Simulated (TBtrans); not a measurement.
# Nine atomic layers of InAs(001), As-terminated, between Mo(100) leads: one junction, two ways to compute it

The conductance of nine atomic layers of InAs(001), As-terminated, between Mo(100) leads, counted for one cell of the surface net, at zero bias, for electrons of each energy, on one geometry (PBE, SIESTA), by DZP basis; SZP basis. SZ, SZP and DZP are atomic-orbital bases of growing size. To fit on one net, parts of the stack are strained in the plane by up to 2.1 %. Spin–orbit coupling is left out. Both spins are treated alike.

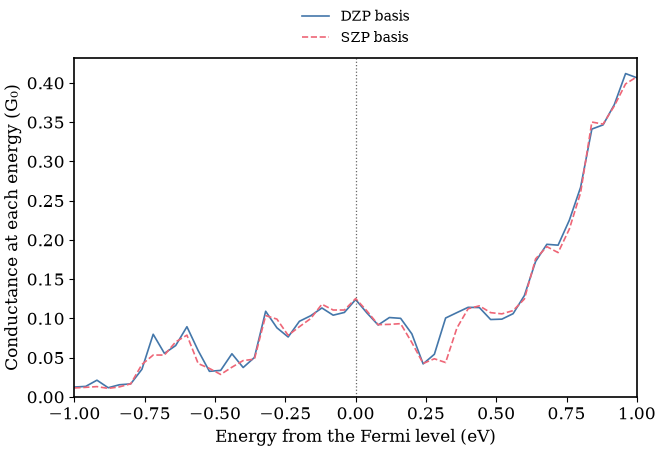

| run | conductance at the Fermi level (G₀ = 2e²/h) |
| --- | --- |
| DZP basis | 0.124 |
| SZP basis | 0.125 |

At the Fermi level the conductances lie within 1 % of each other. Over the whole window the curves differ from the first one by 0.01 (root mean square). The largest difference from the first one anywhere in the window is 0.057 G₀. PBE makes the gap of a semiconductor too small, which as a rule lets too much through.

Wall times in the study that this comes from, which may hold more runs than are used here (TBtrans, transmission, PBE, In4Mo26As5, 35 atoms, k-mesh 6×6×2, transverse mesh 12×12), all on 4 MPI ranks of Intel Xeon Platinum 8259CL at 2.50GHz (Skylake/Cascade Lake), shared host:

| basis | wall time |
| --- | --- |
| DZP | 5.8 min |
| SZP | 2.2 min |

Each time is that of one step. Some steps read the files of earlier runs, which need not all be listed here.
